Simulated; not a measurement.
```sh
dft run in.yaml --threads 2 --pin off --events-out ev --progress --plain --max-ram 4352MiB
```

```yaml
crystal:
  periodic: [false, false, false]
  atoms:
    - {symbol: C, position_ang: [-1.320107, -0.287459, -0.927143]}
    - {symbol: N, position_ang: [-0.457631, -0.307430, 0.062793]}
    - {symbol: C, position_ang: [0.849382, 0.212267, 0.166196]}
    - {symbol: H, position_ang: [-2.177505, -0.916767, -0.597693]}
    - {symbol: H, position_ang: [-0.679954, -0.844019, 0.903763]}
    - {symbol: H, position_ang: [1.025397, 0.593404, 1.179029]}
    - {symbol: H, position_ang: [1.021282, 0.969479, -0.602030]}
basis:
  gaussian: {orbitals: "def2-TZVPPD.json"}
total_charge: -1
hamiltonian: {xc: pbe0, dispersion: d4}
output: {orbitals: {seedname: orbitals}}
```

Describe the molecule in this file.

It has 7 atoms: 2 carbon, 4 hydrogen and 1 nitrogen (C₂H₄N⁻). This geometry has C1 symmetry. Coordination: 1 C bent; 1 N trigonal planar; 1 C trigonal pyramidal.

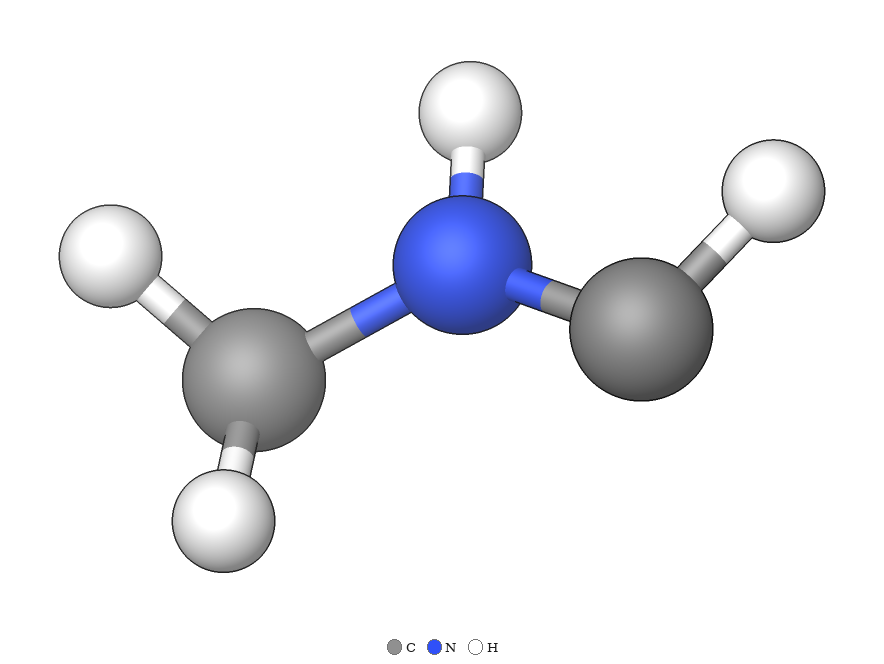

The PBE0-D4/def2-TZVPPD run behind this (7 atoms in its input) took 1.8 s of wall time on 2 threads of Arm Neoverse V1. The host was shared, and the program was a development build.
